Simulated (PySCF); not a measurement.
BFH$_{2}$ (SMILES BF)

Input file:

```
{"job": {"kind": "sp", "xc": "wB97X", "basis": "ma-def2-TZVP", "d3": "d3bj", "grid": 2}, "charge": 0, "multiplicity": 1}
B     -0.039310     0.009925    -0.013761
F      1.253667    -0.142403    -0.238868
H     -0.456878     1.136668     0.114399
H     -0.719288    -0.987099     0.045765
```

Launched as:

```sh
OMP_NUM_THREADS=1 python redox_run.py task.json out
```

Geometry: PBE0-D3(BJ)/ma-def2-SVP.

The calculation used DFT single point, gas phase, functional wB97X (PySCF 2.14.0, density-fitted response routines).

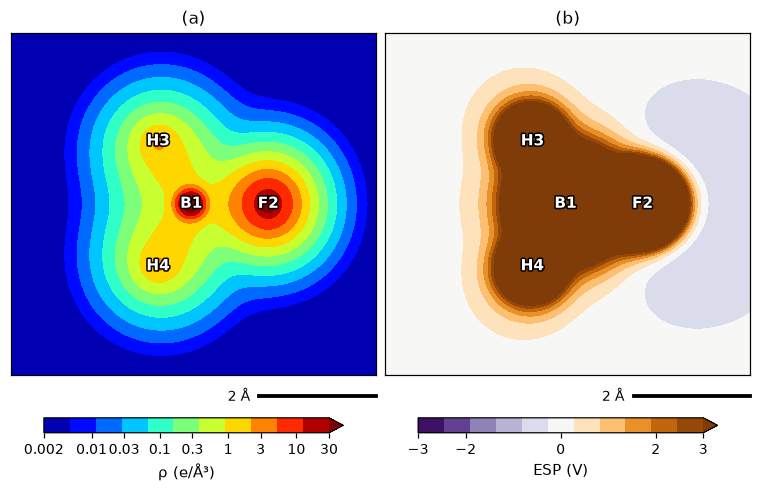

Figure 1. (a) total electron density; (b) molecular electrostatic potential on the molecular plane.

**What do the fields say about this system?**

- The plane passes through B, F and H nuclei.
- B–F (1.32 Å): ρ is about 2.2 e/Å³ halfway.
- B–H (1.21 Å): the density is about 1.3 e/Å³ at the midpoint.
- In this plane, outside the dense part of the molecule, the potential is most negative (−0.7 V) near F2.

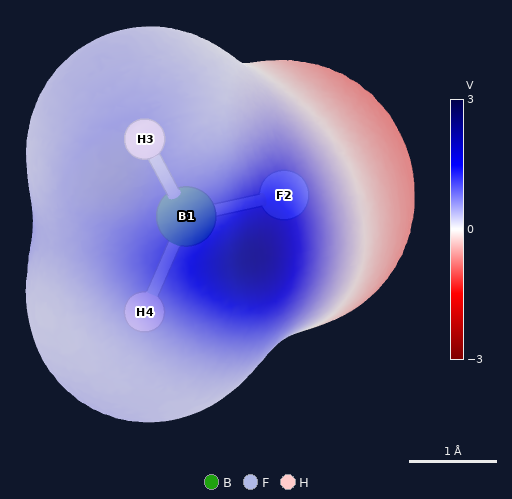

Figure 2. The electrostatic potential painted on the density surface at 0.002 e/bohr³, seen at a tilt; the colour scale runs from red (negative) to blue (positive).

**Where is the surface potential most negative and most positive?**

The most negative region (about −0.7 V) lies over F2, the most positive (about +2.2 V) over B1.

Time and hardware: the PySCF run behind this (4 atoms in its input) took 1.3 s of wall time on one thread of Intel Xeon at 2.8 GHz, with a peak memory of 0.37 GiB. The host was shared, so the time is rough.
